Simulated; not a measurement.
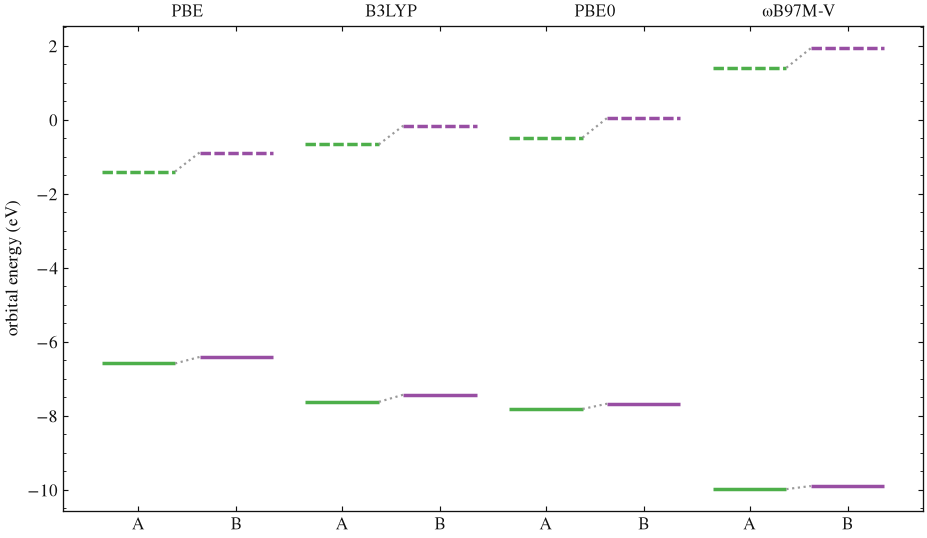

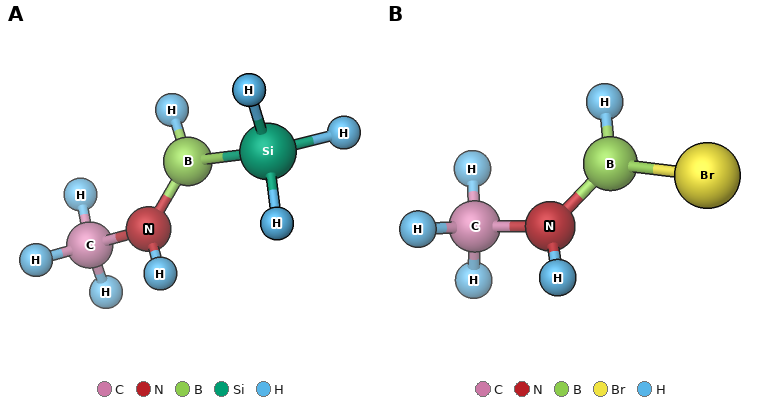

One change: A, CH₈BNSi (SMILES CNB[SiH3]), becomes B, CH₅BBrN (SMILES CNBBr). SiH₃ on B is replaced by Br. HOMO (solid) and LUMO (dashed) computed in def2-TZVPP at PBE0-D4/def2-TZVP geometries, both minima by their frequencies, gas phase. Empty levels above zero depend strongly on the basis.

> What does the change do to HOMO and LUMO?

PBE: the HOMO rises by 0.18 eV, the LUMO rises by 0.51 eV, and the separation goes from 5.19 to 5.52 eV. B3LYP: the HOMO rises by 0.19 eV, the LUMO rises by 0.51 eV, and the separation goes from 6.96 to 7.27 eV. PBE0: the HOMO rises by 0.14 eV, the LUMO rises by 0.53 eV, and the separation goes from 7.33 to 7.72 eV. ωB97M-V: the HOMO rises by 0.08 eV, the LUMO rises by 0.53 eV, and the separation goes from 11.39 to 11.83 eV.

> Do the functionals agree on the effect?

They agree on the direction for both levels; the HOMO shift lies between 0.08 and 0.19 eV and the LUMO shift between 0.51 and 0.53 eV, while the separations themselves differ by up to 6.3 eV between functionals.

Known limits of this run: one conformer of each flexible molecule.
